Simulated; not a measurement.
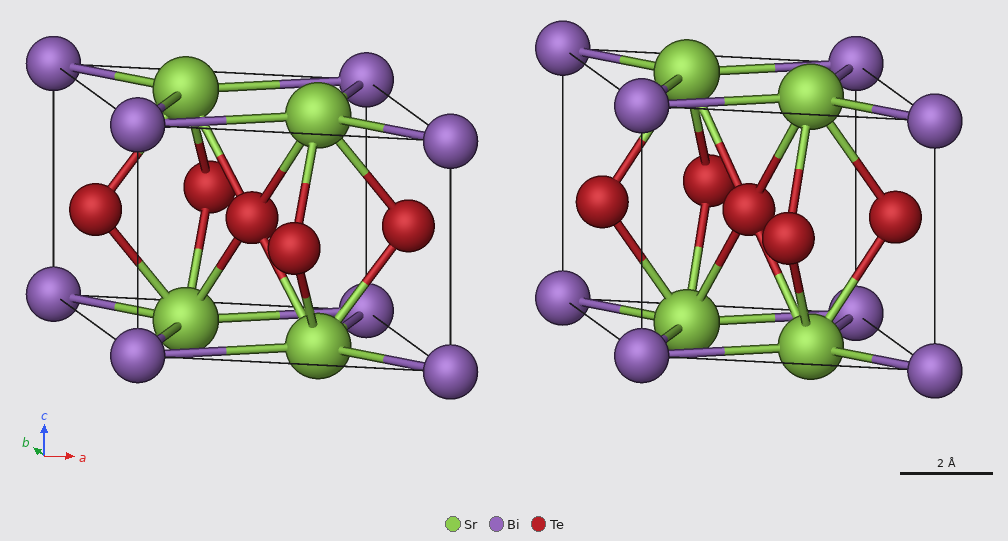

Two geometries of a crystal of Sr$_{2}$BiTe$_{3}$ (built on the ZrCo3B2 type), drawn at one scale. One is the start of a relaxation, the other its converged end. Style: ball-and-stick. Shown: the cell of the calculation, slightly off an axis.

Computed with DFT PBE, scalar-relativistic, plane waves, PAW. Settings: plane-wave cutoff 420 eV; k-point mesh 6 × 6 × 8; occupations gaussian; smearing width 0.1 eV; no spin polarisation; cell and atoms relaxed; force threshold 0.01 eV/Å; at most 80 steps.

Which of the two is the end point?

The right one is the relaxed one. Case: ZrCo3B2 type (P6/mmm, No. 191). After 4 accepted moves (6 points after the start) the energy has fallen by 41.1 meV per atom. All forces vanish by symmetry, so only the cell relaxes. The pressure goes from −0.26 to 0.03 GPa. The line search rejected the trial step at point 3 of the run. The SCF was repeated once at an unchanged geometry on a basis and grid sized afresh for the cell, which shifted the energy by 0.1 meV per atom at most. The atoms keep their places relative to the cell (all moves are under 0.005 Å). The drawn cell changes as follows: a = b 7.063 → 6.620 Å (−6.3 %), c 5.133 → 5.560 Å (+8.3 %); the volume changes by −4.9 %. Among the contacts that change: Bi–Sr 4.078 → 3.822 Å, Sr–Te 3.278 → 3.374 Å. Bond angles that change, for instance: Sr–Te–Sr 76.9° → 69.0°, Sr–Te–Sr 103.1° → 111.0°. The space group stays P6/mmm (No. 191). Cost: 2.4 min on 1 thread of Arm Neoverse V2, with other jobs on the host, peak memory 0.62 GiB.
